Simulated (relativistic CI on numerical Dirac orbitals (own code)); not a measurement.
**Rn⁷⁺: relativistic CI calculation**

System: Rn⁷⁺.
Method: non-relativistic limit (c times 1000) of the Dirac-Coulomb CI, KLI orbitals optimised for each configuration (relativistic CI on numerical Dirac orbitals, in-house).

## Input
```
atom Rn  Z=86  charge=7  electrons=79
nucleus A=222  rms_radius_fm=5.6915
hamiltonian dirac-coulomb  breit=off  qed=off  c_scale=1000
orbitals kli  potential=per-configuration
slater_scale 1
correlation none
mixing on
configurations
  [Xe] 4f14 5d10 6s
  [Xe] 4f14 5d10 6p
  [Xe] 4f14 5d10 6d
  [Xe] 4f14 5d9 6s2
  [Xe] 4f14 5d10 6f
  [Xe] 4f14 5d10 5f
  [Xe] 4f14 5d9 5f 6s
  [Xe] 4f14 5d10 6g
  [Xe] 4f14 5d10 7s
  [Xe] 4f14 5d9 6s 6p
  [Xe] 4f14 5d10 7p
  [Xe] 4f14 5d9 5g 6s
end
```

The run was one of a batch that the task file lists, launched with:
```bash
python <driver script> task.json out
```

The program writes its results to a structured record and prints no log; tables and figures of this report are taken from that record.

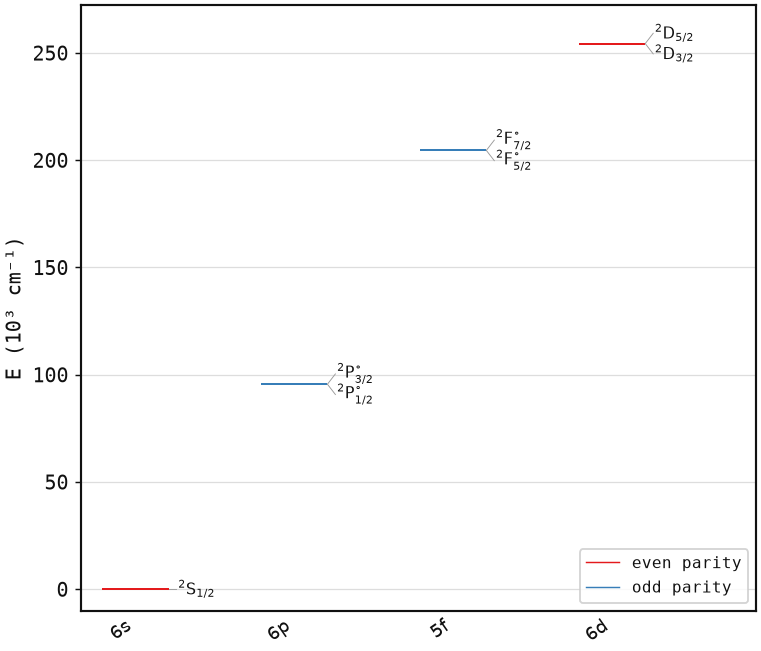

Figure 1. Level diagram of Rn⁷⁺ (radon, Z = 86). The lowest level is 6s ²S₁/₂. The first excited level, 6p ²P°₁/₂, lies at 95,600 cm⁻¹. It is also the lowest level of opposite parity. The levels are well described in LS and in jj coupling alike (mean leading weight 100 % in LS and 100 % in jj).

```tsv
Configuration	Level	E (cm⁻¹)	LS purity (%)
6s	²S₁/₂	0	100
6p	²P°₁/₂	95,580	99
6p	²P°₃/₂	95,580	99
5f	²F°₅/₂	204,600	100
5f	²F°₇/₂	204,600	100
6d	²D₃/₂	254,400	100
6d	²D₅/₂	254,400	100
```

## Summary

- outcome: converged
- lowest level: 5d¹⁰ 6s ²S₁/₂
- first excited level: 5d¹⁰ 6p ²P°₁/₂, 95,578 cm⁻¹
- levels computed: 118
- SCF iterations: 107
- hardware: 1 thread of Intel Xeon (Granite Rapids), 128 GiB of memory available, shared host
- wall time: 0.66 s

## Remarks

Relativity is left out, which matters for an atom this heavy. Limits: configurations can be misplaced by up to about 7 % of their energy; low levels that differ in the count of f electrons can be misplaced by several ten thousand cm⁻¹; only a limited list of configurations is included, so lower levels can be missing.
